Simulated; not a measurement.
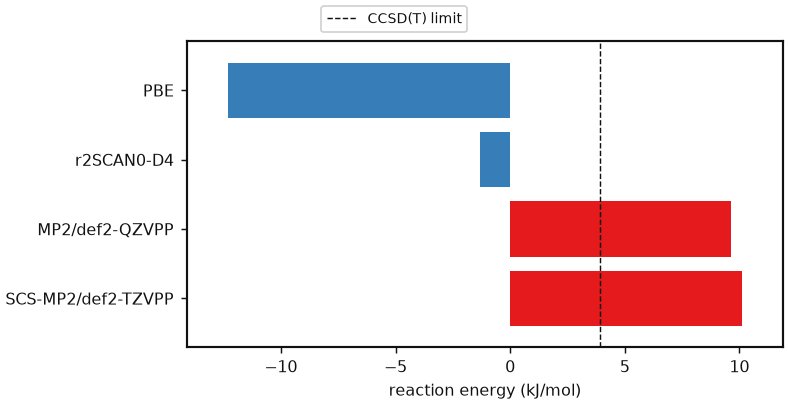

Electronic reaction energy of C₃H₉B (CBCC) + BH₃ (B) → C₂H₈B₂ (BBCC) + CH₄ (C) (SMILES in brackets) at several levels (functionals in def2-TZVPP unless a basis is named), isolated molecules at PBE0-D4 triple-zeta geometries, minima by their frequencies, no zero-point or thermal terms. The line is frozen-core CCSD(T) at the basis limit (MP2 extrapolated from triple and quadruple zeta, plus CCSD(T) less MP2 in a smaller set). No dispersion term is added to PBE. The distance of MP2/def2-QZVPP and SCS-MP2/def2-TZVPP to the limit includes basis error.

Q: What range do the values span, the line included?

A: From −12.3 kJ/mol (PBE) to 10.1 kJ/mol (SCS-MP2/def2-TZVPP).

Q: Give the values.

A:
| level | kJ/mol | less CCSD(T) limit |
| --- | --- | --- |
| PBE | −12.3 | −16.2 |
| r2SCAN0-D4 | −1.3 | −5.2 |
| MP2/def2-QZVPP | 9.6 | 5.7 |
| SCS-MP2/def2-TZVPP | 10.1 | 6.2 |
| CCSD(T) limit | 3.9 | 0.0 |

Caveats: one conformer of each flexible molecule.
